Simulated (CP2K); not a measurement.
# ZnBSiH5S (SMILES [BH2][Zn][S][SiH3]) at PM3

What is the energy change on altering one bond length of ZnBSiH5S at PM3? 

The calculation is run with CP2K 2026.2.

5 further runs of the same task are left out: 2 that didn't finish, 3 set aside as unsound or not needed.

## (1) The system as given

The species is ZnBSiH5S (9 atoms), meant as a singlet with charge 0. SMILES: `[BH2][Zn][S][SiH3]`. The shape comes from GFN2-xTB, which is rough for such elements, and wasn't checked as a minimum.

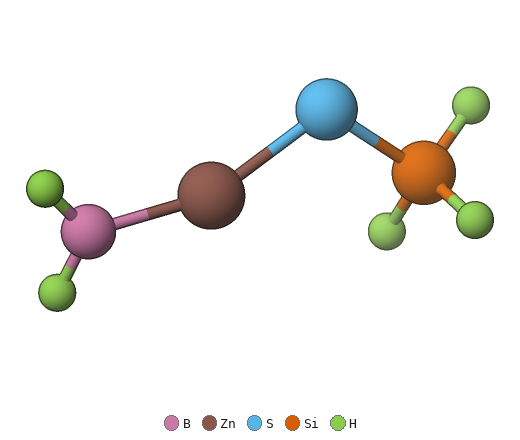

Viewed from a chosen angle; boron pink, zinc brown, sulfur blue, silicon orange, hydrogen green.

## (2) Energy and gradient at PM3

gas.inp reads:

```
&FORCE_EVAL
 METHOD QUICKSTEP
 &DFT
  &QS
   METHOD PM3
   EPS_DEFAULT 1.0E-10
   &SE
    &COULOMB
     CUTOFF [angstrom] 50
     RC_RANGE [angstrom] 0
    &END
    &EXCHANGE
     CUTOFF [angstrom] 50
     RC_RANGE [angstrom] 0
    &END
   &END
  &END
  &POISSON
   PERIODIC NONE
   POISSON_SOLVER ANALYTIC
  &END
  &SCF
   SCF_GUESS ATOMIC
   EPS_SCF 1.0E-06
   MAX_SCF 30
   &OT
    MINIMIZER CG
    PRECONDITIONER FULL_SINGLE_INVERSE
   &END
   &OUTER_SCF
    EPS_SCF 1.0E-06
    MAX_SCF 10
   &END
  &END
  &PRINT
   &MOMENTS
    PERIODIC F
    REFERENCE COM
    MAX_MOMENT 1
   &END
   &MO_CUBES
    NLUMO 1
    NHOMO -1
    WRITE_CUBE F
   &END
   &HIRSHFELD OFF
   &END
  &END
 &END
 &SUBSYS
  &CELL
   ABC 15.3 18.5 16.9
   PERIODIC NONE
  &END
  &COORD
   B     -0.767720     2.557220    -1.687090
   Zn    -0.087790     1.080210    -0.434950
   S      1.373150    -0.229720     0.744760
   Si     0.477710    -2.067280     1.291380
   H     -0.140570     3.531770    -1.821530
   H     -1.748720     2.484590    -2.313400
   H     -0.238620    -1.866710     2.546470
   H      1.591930    -2.990110     1.423250
   H     -0.459360    -2.499960     0.251120
  &END
  &TOPOLOGY
   &CENTER_COORDINATES
   &END
  &END
 &END
 &PRINT
  &FORCES ON
  &END
 &END
&END
&GLOBAL
 PROJECT gas
 RUN_TYPE ENERGY_FORCE
 PRINT_LEVEL MEDIUM
&END
```

Command:

```bash
$ OMP_NUM_THREADS=1 cp2k.psmp -i gas.inp > gas.out 2>&1
```

Output:

```text
CP2K| version string:                                       CP2K version 2026.2
[...]
 GLOBAL| Method name                                                        CP2K
[...]
 GLOBAL| Run type                                                   ENERGY_FORCE
[...]
                             - Atoms:                                          9
[...]
                             - Spherical basis functions:                     21
[...]
 Number of electrons:                                                         20
[...]
     1 OT CG       0.80E-01    0.0     0.27062873       -12.5369357230 -1.25E+01
[...]
    10 OT CG       0.43E+00    0.0     0.00000082       -15.4568150459 -1.01E-10
  *** SCF run converged in    10 steps ***
  Core-core repulsion energy [eV]:                            687.19898938270831
  Core Hamiltonian energy [eV]:                              -603.75551095655464
  Two-electron integral energy [eV]:                        -1008.08961167788800
  Electronic energy [eV]:                                   -1107.80031679549870
  Total energy [eV]:                                         -420.60132741279040
  Atomic reference energy [eV]:                               422.21815208094250
  Heat of formation [kcal/mol]:                                37.28486554978912
[...]
 SE_DIPOLE| Moment [Debye]          2.44945099       0.56084831       0.48399485
 SE_DIPOLE| Derivative [a.u.]       0.00000000       0.00000000       0.00000000
 *** WARNING in qs_scf_post_se.F:140 :: Printing of MO cube files not ***
 *** implemented for Semi-Empirical method.                           ***
 ENERGY| Total FORCE_EVAL ( QS ) energy [hartree]            -15.456815045879367
 FORCES| Atomic forces [hartree/bohr]
 FORCES|   Atom     x               y               z               |f|
 FORCES|      1 -2.78485977E-03 -2.80369606E-03  1.11273250E-03   4.10540243E-03
 FORCES|      2  1.60155406E-02 -1.03238682E-02  8.70181447E-03   2.09475862E-02
 FORCES|      3 -2.45697631E-03  3.28864728E-02 -1.61819970E-02   3.67343689E-02
 FORCES|      4 -8.42926431E-03  3.45585221E-03 -4.80246384E-03   1.02984984E-02
 FORCES|      5  8.06298196E-03  2.07537990E-03  4.05121637E-03   9.25911626E-03
 FORCES|      6 -5.69287988E-03 -5.50682453E-03 -8.16044676E-04   7.96240709E-03
 FORCES|      7 -4.74396460E-03 -3.87318886E-03  8.44571600E-03   1.04324930E-02
 FORCES|      8  5.39366472E-03 -9.16481103E-03  2.34234552E-03   1.08890754E-02
 FORCES|      9 -5.36424236E-03 -6.74531631E-03 -2.85331931E-03   9.07831589E-03
 FORCES| Sum     4.16333634E-17  4.85722573E-17  6.93889390E-17
 FORCES| Total atomic force                                       9.43791608E-17
[...]
```

It took 1 s on 1 thread of Arm Neoverse N1, shared host; peak memory 0.14 GiB.

## (3) The distorted shape, same level

qs.inp reads:

```
&GLOBAL
 PROJECT qs
 RUN_TYPE ENERGY_FORCE
 PRINT_LEVEL MEDIUM
&END GLOBAL
&FORCE_EVAL
 METHOD Quickstep
 &DFT
  CHARGE 0
  MULTIPLICITY 1
  &QS
   METHOD PM3
   EPS_DEFAULT 1.0E-10
   &SE
    &COULOMB
     CUTOFF [angstrom] 50
     RC_RANGE [angstrom] 0
    &END COULOMB
    &EXCHANGE
     CUTOFF [angstrom] 50
     RC_RANGE [angstrom] 0
    &END EXCHANGE
   &END SE
  &END QS
  &POISSON
   PERIODIC NONE
   POISSON_SOLVER ANALYTIC
  &END POISSON
  &SCF
   SCF_GUESS ATOMIC
   EPS_SCF 1.0E-06
   MAX_SCF 30
   &OT ON
    MINIMIZER CG
    PRECONDITIONER FULL_SINGLE_INVERSE
   &END OT
   &OUTER_SCF
    EPS_SCF 1.0E-06
    MAX_SCF 10
   &END OUTER_SCF
  &END SCF
  &PRINT
   &MOMENTS
    PERIODIC F
    REFERENCE COM
    MAX_MOMENT 1
   &END MOMENTS
   &MO_CUBES
    NLUMO 1
    NHOMO -1
    WRITE_CUBE F
   &END MO_CUBES
   &HIRSHFELD OFF
   &END HIRSHFELD
  &END PRINT
 &END DFT
 # structure
 &SUBSYS
  # vacuum box
  &CELL
   ABC [angstrom] 15.5 18.7 17
   PERIODIC NONE
  &END CELL
  &COORD
   B     -0.913820     2.688219    -1.805066
   Zn    -0.233890     1.211209    -0.552926
   S      1.373150    -0.229720     0.744760
   Si     0.477710    -2.067280     1.291380
   H     -0.286670     3.662769    -1.939506
   H     -1.894820     2.615589    -2.431376
   H     -0.238620    -1.866710     2.546470
   H      1.591930    -2.990110     1.423250
   H     -0.459360    -2.499960     0.251120
  &END COORD
  &TOPOLOGY
   &CENTER_COORDINATES
   &END CENTER_COORDINATES
  &END TOPOLOGY
 &END SUBSYS
 # extra output
 &PRINT
  &FORCES ON
  &END FORCES
 &END PRINT
&END FORCE_EVAL
```

Command:

```bash
$ OMP_NUM_THREADS=1 cp2k.psmp qs.inp > qs.out
```

Output:

```text
CP2K| version string:                                       CP2K version 2026.2
[...]
 GLOBAL| Method name                                                        CP2K
[...]
 GLOBAL| Run type                                                   ENERGY_FORCE
[...]
                             - Atoms:                                          9
[...]
                             - Spherical basis functions:                     21
[...]
 Number of electrons:                                                         20
[...]
     1 OT CG       0.80E-01    0.0     0.26787253       -12.5479760292 -1.25E+01
[...]
    11 OT CG       0.28E+00    0.0     0.00000057       -15.4384268309 -4.08E-11
  *** SCF run converged in    11 steps ***
  Core-core repulsion energy [eV]:                            674.11397054449264
  Core Hamiltonian energy [eV]:                              -604.34667853928477
  Two-electron integral energy [eV]:                         -979.73650128653776
  Electronic energy [eV]:                                   -1094.21492918255353
  Total energy [eV]:                                         -420.10095863806094
  Atomic reference energy [eV]:                               422.21815208094250
  Heat of formation [kcal/mol]:                                48.82364452724111
[...]
 SE_DIPOLE| Moment [Debye]          3.20699776      -0.50074214       1.29441655
 SE_DIPOLE| Derivative [a.u.]       0.00000000       0.00000000       0.00000000
 *** WARNING in qs_scf_post_se.F:140 :: Printing of MO cube files not ***
 *** implemented for Semi-Empirical method.                           ***
 ENERGY| Total FORCE_EVAL ( QS ) energy [hartree]            -15.438426830949126
 FORCES| Atomic forces [hartree/bohr]
 FORCES|   Atom     x               y               z               |f|
 FORCES|      1 -3.32834405E-03 -1.43326706E-03 -8.39186205E-05   3.62479943E-03
 FORCES|      2  3.64116887E-02 -2.83927292E-02  2.56974563E-02   5.28423827E-02
 FORCES|      3 -2.37960459E-02  4.86656404E-02 -3.22800960E-02   6.30602962E-02
 FORCES|      4 -6.57886098E-03  5.63838869E-03 -5.02883195E-03   1.00180831E-02
 FORCES|      5  8.03640943E-03  1.86096913E-03  4.18493499E-03   9.24990614E-03
 FORCES|      6 -5.51018392E-03 -5.60875793E-03 -6.95426130E-04   7.89328258E-03
 FORCES|      7 -5.03747824E-03 -4.16934621E-03  8.52115300E-03   1.07410280E-02
 FORCES|      8  5.25935266E-03 -9.55613141E-03  2.52860993E-03   1.11970669E-02
 FORCES|      9 -5.45653768E-03 -7.00476642E-03 -2.84388149E-03   9.32353034E-03
 FORCES| Sum    -3.46944695E-16  6.24500451E-17 -1.52655666E-16
 FORCES| Total atomic force                                       3.84154112E-16
[...]
```

Run time: 1.1 s. Hardware: 1 thread of Arm Neoverse N1, shared host; peak memory 0.14 GiB.

## (4) What came out

At PM3:

| quantity | value |
| --- | --- |
| first shape: total energy | -15.45682 Eh |
| first shape: dipole moment | 2.56 D |
| first shape: heat of formation at this unrelaxed shape | 37.3 kcal/mol |
| first shape: largest force on an atom | 1.889 eV/Å |
| distorted shape: total energy | -15.43843 Eh |
| distorted shape: dipole moment | 3.49 D |
| distorted shape: heat of formation at this unrelaxed shape | 48.8 kcal/mol |
| distorted shape: largest force on an atom | 3.243 eV/Å |
| energy change with the Zn2–S3 bond stretched from 2.290 to 2.519 Å | 0.500 eV |

In words: With the Zn2–S3 bond stretched from 2.290 to 2.519 Å the energy rises by 0.50 eV (11.5 kcal/mol). The first shape isn't relaxed at this level, so the change isn't measured from a minimum. The largest force (first shape) is 1.89 eV/Å: the shape isn't a stationary point for this species at this level.
